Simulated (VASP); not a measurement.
# Zr2Ta3: core-level shifts, part 2 of 5

Aim: how the core levels of Zr2Ta3 differ from atom to atom, with and without the screening of the hole.

VASP 6.6.1, plane waves and PAW; the level of theory is named at each step.

So far: Starting point; Relaxation.

## 2. Relaxation (continued)

Level of this step: PBEsol; plane waves and PAW (Zr_sv, Ta_pv) (VASP).

OUTCAR, selected parts (step 2):

```text
ion  position               nearest neighbor table
   1  0.000  0.000  0.661-   9 2.87  10 2.87  11 2.87  12 2.87  13 3.31   3 3.31   2 3.31   3 3.31
                             2 3.31
   2  0.500  0.000  0.661-   9 2.87  10 2.87  11 2.87  12 2.87  14 3.31   4 3.31   1 3.31   4 3.31
                             1 3.31
   3  0.000  0.500  0.661-   9 2.87  10 2.87  11 2.87  12 2.87  15 3.31   4 3.31   1 3.31   1 3.31
                             4 3.31
   4  0.500  0.500  0.661-   9 2.87  10 2.87  11 2.87  12 2.87  16 3.31   3 3.31   2 3.31   2 3.31
                             3 3.31
   5  0.000  0.000  0.339-  17 2.87  18 2.87  19 2.87  20 2.87  13 3.31   7 3.31   6 3.31   7 3.31
                             6 3.31
   6  0.500  0.000  0.339-  17 2.87  18 2.87  19 2.87  20 2.87  14 3.31   8 3.31   5 3.31   8 3.31
                             5 3.31
   7  0.000  0.500  0.339-  17 2.87  18 2.87  19 2.87  20 2.87  15 3.31   8 3.31   5 3.31   5 3.31
                             8 3.31
   8  0.500  0.500  0.339-  17 2.87  18 2.87  19 2.87  20 2.87  16 3.31   7 3.31   6 3.31   6 3.31
                             7 3.31
   9  0.250  0.250  0.580-   1 2.87   2 2.87   3 2.87   4 2.87  13 2.87  14 2.87  15 2.87  16 2.87
                            10 3.31  11 3.31  11 3.31  10 3.31  17 3.31
  10  0.750  0.250  0.580-   1 2.87   2 2.87   3 2.87   4 2.87  13 2.87  14 2.87  15 2.87  16 2.87
                             9 3.31  12 3.31  12 3.31   9 3.31  18 3.31
  11  0.250  0.750  0.580-   1 2.87   2 2.87   3 2.87   4 2.87  13 2.87  14 2.87  15 2.87  16 2.87
                             9 3.31  12 3.31   9 3.31  12 3.31  19 3.31
  12  0.750  0.750  0.580-   1 2.87   2 2.87   3 2.87   4 2.87  13 2.87  14 2.87  15 2.87  16 2.87
                            10 3.31  11 3.31  10 3.31  11 3.31  20 3.31
  13  0.000  0.000  0.500-   9 2.87  10 2.87  11 2.87  12 2.87  17 2.87  18 2.87  19 2.87  20 2.87
                             1 3.31   5 3.31  14 3.31  15 3.31  15 3.31  14 3.31
  14  0.500  0.000  0.500-   9 2.87  10 2.87  11 2.87  12 2.87  17 2.87  18 2.87  19 2.87  20 2.87
                             2 3.31   6 3.31  13 3.31  16 3.31  16 3.31  13 3.31
  15  0.000  0.500  0.500-   9 2.87  10 2.87  11 2.87  12 2.87  17 2.87  18 2.87  19 2.87  20 2.87
                             3 3.31   7 3.31  13 3.31  16 3.31  13 3.31  16 3.31
  16  0.500  0.500  0.500-   9 2.87  10 2.87  11 2.87  12 2.87  17 2.87  18 2.87  19 2.87  20 2.87
                             4 3.31   8 3.31  14 3.31  15 3.31  14 3.31  15 3.31
  17  0.250  0.250  0.420-   5 2.87   6 2.87   7 2.87   8 2.87  13 2.87  14 2.87  15 2.87  16 2.87
                            18 3.31  19 3.31  19 3.31  18 3.31   9 3.31
  18  0.750  0.250  0.420-   5 2.87   6 2.87   7 2.87   8 2.87  13 2.87  14 2.87  15 2.87  16 2.87
                            17 3.31  20 3.31  20 3.31  17 3.31  10 3.31
  19  0.250  0.750  0.420-   5 2.87   6 2.87   7 2.87   8 2.87  13 2.87  14 2.87  15 2.87  16 2.87
                            17 3.31  20 3.31  17 3.31  20 3.31  11 3.31
  20  0.750  0.750  0.420-   5 2.87   6 2.87   7 2.87   8 2.87  13 2.87  14 2.87  15 2.87  16 2.87
                            18 3.31  19 3.31  18 3.31  19 3.31  12 3.31

  LATTYP: Found a simple tetragonal cell.
 ALAT       =     6.6200000000
 C/A-ratio  =     3.1148036254

 Subroutine GETGRP returns: Found 16 space group operations
 (whereof 16 operations were pure point group operations)

The static configuration has the point symmetry D_4h.

 Found      3 irreducible k-points:

   k-points           NKPTS =      3   k-points in BZ     NKDIM =      3   number of bands    NBANDS=    141

   dimension x,y,z NGX =    30 NGY =   30 NGZ =   96
   dimension x,y,z NGXF=    60 NGYF=   60 NGZF=  192

   ENCUT  =  330.0 eV  24.25 Ry    4.92 a.u.   9.81  9.81 30.54*2*pi/ulx,y,z

   NELECT =     228.0000    total number of electrons

 k-points in reciprocal lattice and weights: Automatic mesh
   0.00000000  0.00000000  0.00000000       0.111
   0.33333333  0.00000000  0.00000000       0.444
   0.33333333  0.33333333  0.00000000       0.444

 average (electrostatic) potential at core
       1 -82.0126       2 -82.0126       3 -82.0126       4 -82.0126       5 -82.0126
       6 -82.0126       7 -82.0126       8 -82.0126       9 -40.4487      10 -40.4487
      11 -40.4487      12 -40.4487      13 -40.3071      14 -40.3071      15 -40.3071
      16 -40.3071      17 -40.4487      18 -40.4487      19 -40.4487      20 -40.4487

 E-fermi :   1.2310

 k-point     1 :       0.0000    0.0000    0.0000
  band No.  band energies     occupation
    ...
    103       0.4643      2.00000
    104       0.6736      2.00000
    105       0.6736      2.00000
    106       1.1913      1.42573
    107       1.1913      1.42573
    108       1.3176      0.22057
    109       1.3888      0.02561
    110       1.3888      0.02561
    111       1.4755      0.00054
    112       1.5014      0.00013
    ...

 k-point     2 :       0.3333    0.0000    0.0000
  band No.  band energies     occupation
    ...
    109       1.1499      1.74833
    110       1.1506      1.74436
    111       1.1646      1.65207
    112       1.1674      1.63163
    113       1.2315      0.99440
    114       1.3414      0.11860
    115       1.3660      0.05624
    116       1.4847      0.00033
    117       1.6216      0.00000
    118       1.6730      0.00000
    ...

 k-point     3 :       0.3333    0.3333    0.0000
  band No.  band energies     occupation
    ...
    115       1.0358      1.99423
    116       1.1687      1.62197
    117       1.1687      1.62197
    118       1.1949      1.39031
    119       1.1949      1.39031
    120       1.8502      0.00000
    121       2.0295      0.00000
    122       2.0295      0.00000
    123       2.1564      0.00000
    124       2.1564      0.00000
    ...

  energy-cutoff  :      330.00
  volume of cell :      903.66
      direct lattice vectors                 reciprocal lattice vectors
     6.620000000  0.000000000  0.000000000     0.151057402  0.000000000  0.000000000
     0.000000000  6.620000000  0.000000000     0.000000000  0.151057402  0.000000000
     0.000000000  0.000000000 20.620000000     0.000000000  0.000000000  0.048496605

 POSITION                                       TOTAL-FORCE (eV/Angst)
 -----------------------------------------------------------------------------------
      0.00000      6.62000     13.63747        -0.000000      0.000000     -0.046690
      3.31000      0.00000     13.63747         0.000000     -0.000000     -0.046690
      0.00000      3.31000     13.63747        -0.000000     -0.000000     -0.046690
      3.31000      3.31000     13.63747        -0.000000      0.000000     -0.046690
      6.62000      6.62000      6.98253         0.000000      0.000000      0.046690
      3.31000      0.00000      6.98253         0.000000     -0.000000      0.046690
      6.62000      3.31000      6.98253         0.000000     -0.000000      0.046690
      3.31000      3.31000      6.98253        -0.000000      0.000000      0.046690
      1.65500      1.65500     11.92596        -0.000000     -0.000000     -0.032449
      4.96500      1.65500     11.92596        -0.000000      0.000000     -0.032449
      1.65500      4.96500     11.92596        -0.000000     -0.000000     -0.032449
      4.96500      4.96500     11.92596        -0.000000      0.000000     -0.032449
      0.00000      0.00000     10.31000        -0.000000     -0.000000      0.000000
      3.31000      0.00000     10.31000         0.000000     -0.000000      0.000000
      0.00000      3.31000     10.31000         0.000000     -0.000000      0.000000
      3.31000      3.31000     10.31000        -0.000000     -0.000000      0.000000
      1.65500      1.65500      8.69404         0.000000     -0.000000      0.032449
      4.96500      1.65500      8.69404         0.000000     -0.000000      0.032449
      1.65500      4.96500      8.69404         0.000000     -0.000000      0.032449
      4.96500      4.96500      8.69404         0.000000     -0.000000      0.032449
 -----------------------------------------------------------------------------------
    total drift:                                0.000000      0.000000     -0.000000

  FREE ENERGIE OF THE ION-ELECTRON SYSTEM (eV)
  ---------------------------------------------------
  free  energy   TOTEN  =      -214.4969057082 eV

  energy  without entropy=     -214.2952032106  energy(sigma->0) =     -214.39605446

 reached required accuracy - stopping structural energy minimisation
```

CONTCAR:

```
Zr2Ta3
   1.00000000000000
     6.6200000000000001    0.0000000000000000    0.0000000000000000
     0.0000000000000000    6.6200000000000001    0.0000000000000000
     0.0000000000000000    0.0000000000000000   20.6200000000000010
  Zr              Ta
     8    12
Selective dynamics
Direct
     0.0000000000000000    1.0000000000000000    0.6613709627110863   T   T   T
     0.5000000000000000    0.0000000000000000    0.6613709627110863   T   T   T
     0.0000000000000000    0.5000000000000000    0.6613709627110863   T   T   T
     0.5000000000000000    0.5000000000000000    0.6613709627110863   T   T   T
     1.0000000000000000    1.0000000000000000    0.3386290372889139   T   T   T
     0.5000000000000000    0.0000000000000000    0.3386290372889139   T   T   T
     1.0000000000000000    0.5000000000000000    0.3386290372889139   T   T   T
     0.5000000000000000    0.5000000000000000    0.3386290372889139   T   T   T
     0.2500000000000000    0.2500000000000000    0.5783687326704822   T   T   T
     0.7500000000000000    0.2500000000000000    0.5783687326704822   T   T   T
     0.2500000000000000    0.7500000000000000    0.5783687326704822   T   T   T
     0.7500000000000000    0.7500000000000000    0.5783687326704822   T   T   T
     0.0000000000000000    0.0000000000000000    0.5000000000000000   F   F   F
     0.5000000000000000    0.0000000000000000    0.5000000000000000   F   F   F
     0.0000000000000000    0.5000000000000000    0.5000000000000000   F   F   F
     0.5000000000000000    0.5000000000000000    0.5000000000000000   F   F   F
     0.2500000000000000    0.2500000000000000    0.4216312673295179   T   T   T
     0.7500000000000000    0.2500000000000000    0.4216312673295179   T   T   T
     0.2500000000000000    0.7500000000000000    0.4216312673295179   T   T   T
     0.7500000000000000    0.7500000000000000    0.4216312673295179   T   T   T
```

The PAW data sets were made with PBE, which is usual practice but a small mismatch for other functionals. The run keeps the 16 symmetry operations of its start, so it cannot find a distortion of lower symmetry.

Step by step:

| step | energy less that of the first step (eV) | largest force (eV/Å) |
| --- | --- | --- |
| 1 | 0.0000 | 0.4684 |
| 2 | -0.0751 | 0.1974 |
| 3 | -0.0878 | 0.0817 |
| 4 | -0.0882 | 0.0642 |
| 5 | -0.0882 | 0.0573 |
| 6 | -0.0901 | 0.0467 |

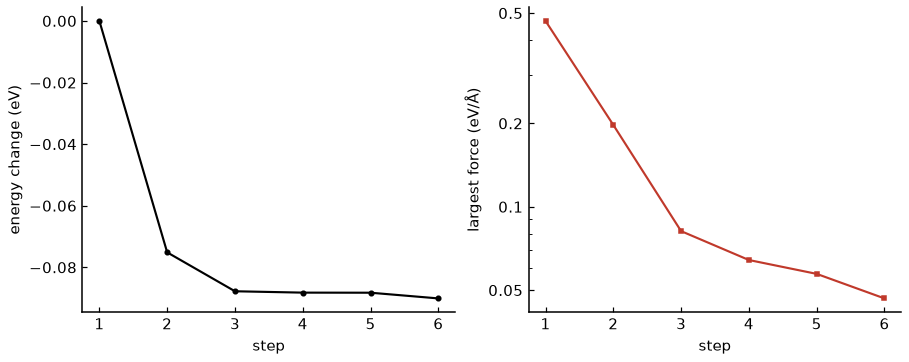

Energy and largest force along the relaxation.

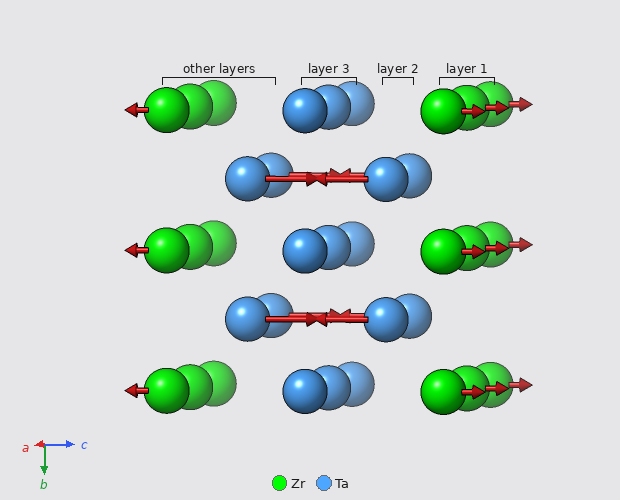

Displacements in the relaxation, exaggerated; the longest in the cell stands for 0.04 Å. Some periodic images of atoms are drawn too.

The atoms that moved most (Å):

| atom | dx | dy | dz | length |
| --- | --- | --- | --- | --- |
| Ta20 | 0.000 | 0.000 | 0.039 | 0.039 |
| Ta19 | 0.000 | 0.000 | 0.039 | 0.039 |
| Ta18 | 0.000 | 0.000 | 0.039 | 0.039 |
| Ta17 | 0.000 | 0.000 | 0.039 | 0.039 |
| Ta12 | 0.000 | 0.000 | -0.039 | 0.039 |
| Ta11 | 0.000 | 0.000 | -0.039 | 0.039 |
| Ta10 | 0.000 | 0.000 | -0.039 | 0.039 |
| Ta9 | 0.000 | 0.000 | -0.039 | 0.039 |

The relaxed structure:

```xyz
20
Lattice="6.6200 0.0000 0.0000 0.0000 6.6200 0.0000 0.0000 0.0000 20.6200" Properties=species:S:1:pos:R:3
Zr    0.0000    0.0000   13.6375
Zr    3.3100    0.0000   13.6375
Zr    0.0000    3.3100   13.6375
Zr    3.3100    3.3100   13.6375
Zr    0.0000    0.0000    6.9825
Zr    3.3100    0.0000    6.9825
Zr    0.0000    3.3100    6.9825
Zr    3.3100    3.3100    6.9825
Ta    1.6550    1.6550   11.9260
Ta    4.9650    1.6550   11.9260
Ta    1.6550    4.9650   11.9260
Ta    4.9650    4.9650   11.9260
Ta    0.0000    0.0000   10.3100
Ta    3.3100    0.0000   10.3100
Ta    0.0000    3.3100   10.3100
Ta    3.3100    3.3100   10.3100
Ta    1.6550    1.6550    8.6940
Ta    4.9650    1.6550    8.6940
Ta    1.6550    4.9650    8.6940
Ta    4.9650    4.9650    8.6940
```

Numbers from this step:

```yaml
free_energy_toten: -214.4969 eV
energy_at_zero_smearing: -214.3961 eV
fermi_energy: 1.231 eV
```

The forces on the free atoms are under 0.05 eV/Å.

Measured cost of this study's runs, whether or not they are used above (VASP, PBEsol, Zr2Ta3, 20 atoms, k-mesh 3×3×1, cutoff 330 eV), all on 8 MPI ranks of AMD EPYC 9R45 (Zen 5), shared host:

| run | runs | wall time |
| --- | --- | --- |
| relaxation of atoms | 1 | 45 s |
| SCF | 1 | 18 s |
| SCF, with a core hole | 4 | 17 to 21 s each |

(Part 2 of 5 ends here.)

[Lines on the potential files, build, host, timing and source positions are cut from VASP's logs without a mark.]

[Logs are printed without paths, hosts, clocks, repeated set-up lines and the standing remarks that a program may print on its own settings, such as how far it seeks lower states.]

[Hosts, paths, dates, database ids (printed as entryN), source tags and the programs' standing remarks are cut or masked in the printed files.]
